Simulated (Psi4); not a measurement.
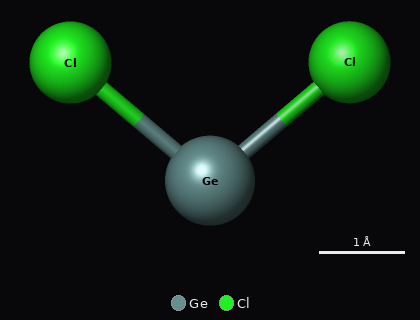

Fig. 1: The input geometry (ball-and-stick view, seen on its broad side). Sticks mark near contacts. Bond lengths as drawn: Cl–Ge 2.16 Å.

Single-point calculation of GeCl$_{2}$ (part 1 of 2)

The run: single-point calculation of GeCl$_{2}$. Method and program: SCS-OMP2/6-31G**, RHF (Psi4 1.11).

The geometry comes from this level: GFN2-xTB.

### What the program printed
```
Psi4 1.11 release

   => Loading Basis Set <=

    Name: 6-31G**
    Role: ORBITAL
    Keyword: BASIS

         ---------------------------------------------------------
                                   SCF
                              RHF Reference
                        1 Threads,   1525 MiB Core
         ---------------------------------------------------------

  ==> Geometry <==

    Molecular point group: c1
    Full point group: C1

    Geometry (in Bohr), charge = 0, multiplicity = 1:

       Center              X                  Y                   Z               Mass
    ------------   -----------------  -----------------  -----------------  -----------------
         GE           0.009240760000    -0.013435950000    -1.759675170000    73.921177761000
         CL           3.113966300000    -0.035564650000     0.897109680000    34.968852682000
         CL          -3.123207060000     0.049000600000     0.862565490000    34.968852682000

  Running in c1 symmetry.

  Rotational constants: A =      0.21268  B =      0.08849  C =      0.06249 [cm^-1]
  Rotational constants: A =   6375.87551  B =   2652.74044  C =   1873.32620 [MHz]
  Nuclear repulsion =  312.606018086892789

  Charge       = 0
  Multiplicity = 1
  Electrons    = 66
  Nalpha       = 33
  Nbeta        = 33

  ==> Algorithm <==

  SCF Algorithm Type is CD.
  DIIS enabled.
  MOM disabled.
  Fractional occupation disabled.
  Guess Type is SAD.
  Energy threshold   = 1.00e-08
  Density threshold  = 1.00e-08
  Integral threshold = 1.00e-12

  ==> Primary Basis <==

  Basis Set: 6-31G**
    Blend: 6-31G**
    Number of shells: 28
    Number of basis functions: 73
    Number of Cartesian functions: 73
    Spherical Harmonics?: false
    Max angular momentum: 2

  ==> Integral Setup <==

  ==> CDJK: Cholesky-decomposed J/K Matrices <==

    J tasked:                     Yes
    K tasked:                     Yes
    wK tasked:                     No
    Integrals threads:              1
    Memory [MiB]:                1144
    Algorithm:                   Core
    Integral Cache:              NONE
    Schwarz Cutoff:             1E-12
    Cholesky tolerance:      1.00E-04
    No. Cholesky vectors:         322

  Minimum eigenvalue in the overlap matrix is 6.1030703878E-04.
  Reciprocal condition number of the overlap matrix is 1.0840044865E-04.
    Using symmetric orthogonalization.

  ==> Pre-Iterations <==

  SCF Guess: Superposition of Atomic Densities via on-the-fly atomic UHF (no occupation information).

   -------------------------
    Irrep   Nso     Nmo
   -------------------------
     A         73      73
   -------------------------
    Total      73      73
   -------------------------

  ==> Iterations <==

                        Total Energy        Delta E     RMS |[F,P]|

   @RHF iter SAD: -2989.69489698348661   -2.98969e+03   0.00000e+00
   @RHF iter   1: -2993.07720741480034   -3.38231e+00   3.34754e-02 ADIIS/DIIS
   @RHF iter   2: -2993.58896719744052   -5.11760e-01   2.67694e-02 ADIIS/DIIS
   @RHF iter   3: -2994.12325932848717   -5.34292e-01   1.82350e-03 ADIIS/DIIS
   @RHF iter   4: -2994.12679842191619   -3.53909e-03   1.72737e-04 SOSCF, nmicro=5
   @RHF iter   5: -2994.12698185867202   -1.83437e-04   3.78126e-06 SOSCF, nmicro=5
   @RHF iter   6: -2994.12698190247238   -4.38004e-08   7.46174e-08 SOSCF, nmicro=5
   @RHF iter   7: -2994.12698190248511   -1.27329e-11   1.57144e-09 SOSCF, nmicro=conv
  Energy and wave function converged.

  ==> Post-Iterations <==

    Orbital Energies [Eh]
    ---------------------

    Doubly Occupied:

       1A   -405.337773     2A   -104.822197     3A   -104.822134
       4A    -52.264092     5A    -46.355146     6A    -46.354264
       7A    -46.353645     8A    -10.557849     9A    -10.557778
      10A     -8.026377    11A     -8.026306    12A     -8.024326
      13A     -8.024256    14A     -8.023882    15A     -8.023812
      16A     -7.289178    17A     -5.261746    18A     -5.259621
      19A     -5.256551    20A     -1.714752    21A     -1.712750
      22A     -1.710335    23A     -1.709529    24A     -1.705746
      25A     -1.111657    26A     -1.080439    27A     -0.679945
      28A     -0.533544    29A     -0.506695    30A     -0.494204
      31A     -0.464610    32A     -0.450878    33A     -0.387789

    Virtual:

      34A     -0.004670    35A      0.094191    36A      0.111405
      37A      0.178515    38A      0.280977    39A      0.295538
      40A      0.307672    41A      0.531522    42A      0.541279
      43A      0.565106    44A      0.567720    45A      0.574579
      46A      0.641784    47A      0.669156    48A      0.682570
      49A      0.707678    50A      0.724374    51A      0.730241
      52A      0.793929    53A      0.917560    54A      1.143408
      55A      1.144786    56A      1.148393    57A      1.152335
      58A      1.161688    59A      1.224719    60A      1.230115
      61A      1.240239    62A      1.300364    63A      1.531223
      64A      1.551090    65A      3.739718    66A      3.740937
      67A      3.786551    68A      3.791624    69A      3.915207
      70A      4.206132    71A      4.692456    72A      4.704783
      73A     88.648948

    Final Occupation by Irrep:
              A
    DOCC [    33 ]
    NA   [    33 ]
    NB   [    33 ]

  @RHF Final Energy: -2994.12698190248511

   => Energetics <=

    Nuclear Repulsion Energy =            312.6060180868927887
    One-Electron Energy =               -4787.6583879820009315
    Two-Electron Energy =                1480.9253879926229729
    Total Energy =                      -2994.1269819024855678

Computation Completed

Properties will be evaluated at   0.000000,   0.000000,   0.000000 [a0]

Properties computed using the SCF density matrix

 Multipole Moments:

 ------------------------------------------------------------------------------------
     Multipole            Electronic (a.u.)      Nuclear  (a.u.)        Total (a.u.)
 ------------------------------------------------------------------------------------

 L = 1.  Multiply by 2.5417464519 to convert [e a0] to [Debye]
 Dipole X            :         -0.1347040            0.1386114            0.0039074
 Dipole Y            :          0.1945668           -0.2015393           -0.0069725
 Dipole Z            :         25.4811394          -26.3951276           -0.9139881
 Magnitude           :                                                    0.9140231

 ------------------------------------------------------------------------------------

	total time  =          3 seconds =       0.05 minutes
 MINTS: Wrapper to libmints.

   Calculation information:
      Number of threads:                 1
      Number of atoms:                   3
      Number of AO shells:              28
      Number of SO shells:              28
      Number of primitives:             97
      Number of atomic orbitals:        73
      Number of basis functions:        73

      Number of irreps:                  1
      Integral cutoff                 1.00e-12
      Number of functions per irrep: [  73 ]

 OEINTS: Overlap, kinetic, potential, dipole, and quadrupole integrals
         stored in file 35.

      Computing two-electron integrals...done
      Computed 2908017 non-zero two-electron integrals.
        Stored in file 33.

  Module OCC Options:
  ----------------------------------------------------------------------------
  ACTIVE                        => (empty)
  BASIS_RELATIVISTIC            => (empty)
  BENCH                         => (empty)
  CACHELEVEL                    => (empty)
  CCL_ENERGY                    => (empty)
  CC_MAXITER                    => (empty)
  CC_TYPE                       => (empty)
  CEPA_OS_SCALE                 => (empty)
  CEPA_SOS_SCALE                => (empty)
  CEPA_SS_SCALE                 => (empty)
  CEPA_TYPE                     => (empty)
  CI_TYPE                       => (empty)
  CUBEPROP_BASIS_FUNCTIONS      => (empty)
  CUBEPROP_FILEPATH             => (empty)
  CUBEPROP_ISOCONTOUR_THRESHOLD => (empty)
  CUBEPROP_ORBITALS             => (empty)
  CUBEPROP_TASKS                => (empty)
  CUBIC_BASIS_TOLERANCE         => (empty)
  CUBIC_BLOCK_MAX_POINTS        => (empty)
  CUBIC_GRID_OVERAGE            => (empty)
  CUBIC_GRID_SPACING            => (empty)
  CUTOFF                        => (empty)
  DDX                           => (empty)
  DEBUG                         => (empty)
  DERTYPE                       => (empty)
  DF_BASIS_CC                   => (empty)
  DIE_IF_NOT_CONVERGED          => (empty)
  DIIS_MAX_VECS                 => (empty)
  DIIS_MIN_VECS                 => (empty)
  DKH_ORDER                     => (empty)
  DOCC                          => (empty)
  DO_DIIS                       => (empty)
  DO_LEVEL_SHIFT                => (empty)
  DO_SCS                        => (empty)
  DO_SOS                        => (empty)
  E3_SCALE                      => (empty)
  EA_POLES                      => (empty)
  EKT_EA                        => (empty)
  EKT_IP                        => (empty)
  EP_EA_POLES                   => (empty)
  EP_IP_POLES                   => (empty)
  EP_MAXITER                    => (empty)
  EXTERNAL_POTENTIAL_SYMMETRY   => (empty)
  E_CONVERGENCE                 => 1e-06           !
  FREEZE_CORE                   => (empty)
  FREEZE_CORE_POLICY            => (empty)
  FROZEN_DOCC                   => (empty)
  FROZEN_UOCC                   => (empty)
  INTEGRAL_PACKAGE              => (empty)
  IP_POLES                      => (empty)
  LEVEL_SHIFT                   => (empty)
  LITERAL_CFOUR                 => (empty)
  LS_THC_BASIS_TOLERANCE        => (empty)
  LS_THC_DF                     => (empty)
  LS_THC_PRUNING_SCHEME         => (empty)
  LS_THC_RADIAL_POINTS          => (empty)
  LS_THC_SPHERICAL_POINTS       => (empty)
  LS_THC_S_EPSILON              => (empty)
  LS_THC_WEIGHTS_TOLERANCE      => (empty)
  MAT_NUM_COLUMN_PRINT          => (empty)
  MAX_MOGRAD_CONVERGENCE        => (empty)
  MAX_RADIAL_MOMENT             => (empty)
  MBIS_D_CONVERGENCE            => (empty)
  MBIS_MAXITER                  => (empty)
  MBIS_PRUNING_SCHEME           => (empty)
  MBIS_RADIAL_POINTS            => (empty)
  MBIS_SPHERICAL_POINTS         => (empty)
  MOGRAD_DAMPING                => (empty)
  MOLDEN_WITH_VIRTUAL           => (empty)
  MO_MAXITER                    => (empty)
  MO_READ                       => (empty)
  MO_STEP_MAX                   => (empty)
  MO_WRITE                      => (empty)
  MP2_OS_SCALE                  => (empty)
  MP2_SOS_SCALE                 => (empty)
  MP2_SOS_SCALE2                => (empty)
  MP2_SS_SCALE                  => (empty)
  MP2_TYPE                      => CONV            !
  MP_TYPE                       => (empty)
  NAT_ORBS                      => (empty)
  NUM_FROZEN_DOCC               => (empty)
  NUM_FROZEN_UOCC               => (empty)
  NUM_GPUS                      => (empty)
  OCC_ORBS_PRINT                => (empty)
  OEPROP                        => (empty)
  OPT_METHOD                    => (empty)
  ORBITAL_OPTIMIZER_PACKAGE     => (empty)
  ORB_OPT                       => TRUE            !
  ORB_RESP_SOLVER               => (empty)
  ORTH_TYPE                     => (empty)
  OS_SCALE                      => (empty)
  PARENT_SYMMETRY               => (empty)
  PCG_BETA_TYPE                 => (empty)
  PCG_CONVERGENCE               => (empty)
  PCG_MAXITER                   => (empty)
  PCM                           => (empty)
```

Run time: the Psi4 run behind this (3 atoms in its input) took 21 s on one thread of Intel Xeon 6975P-C (Granite Rapids). The command was `psi4 --qcschema input.json -n 1 --memory 1600MB`. The host was shared with other jobs.
